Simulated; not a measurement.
# Band structure of 2H-MoSe₂ 3 layers, 2H (AA')

2H-MoSe₂ 3 layers, 2H (AA'), with a = 3.279 Å in the plane. These bands were calculated with the PBE functional (a plane-wave cutoff of 420 eV and 18 × 18 × 1 k-points). Zero is the top of the valence band.

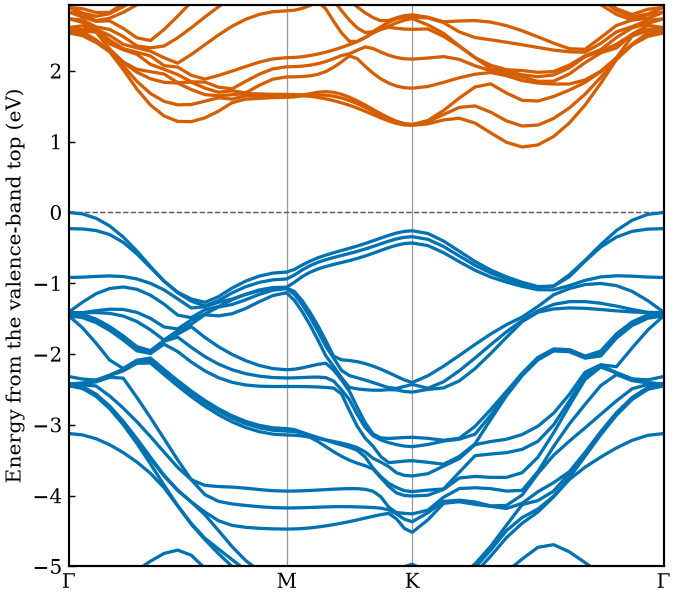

On the lines shown, the highest filled state is at Γ, the lowest empty one between K and Γ (about 44 % of the way from K). The gap between them is 0.93 eV and indirect; the smallest vertical gap is 1.49 eV, at K. Gaps from PBE tend to fall short of measured ones, often by a third or more. Spin–orbit coupling isn't included.

Measured cost: 95 s on 4 threads of Intel Xeon at 2.50GHz (Skylake/Cascade Lake), shared host (SCF, bands and DOS, PBE-D3(BJ), MoSe2, 9 atoms, k-mesh 18×18×1, cutoff 420 eV).
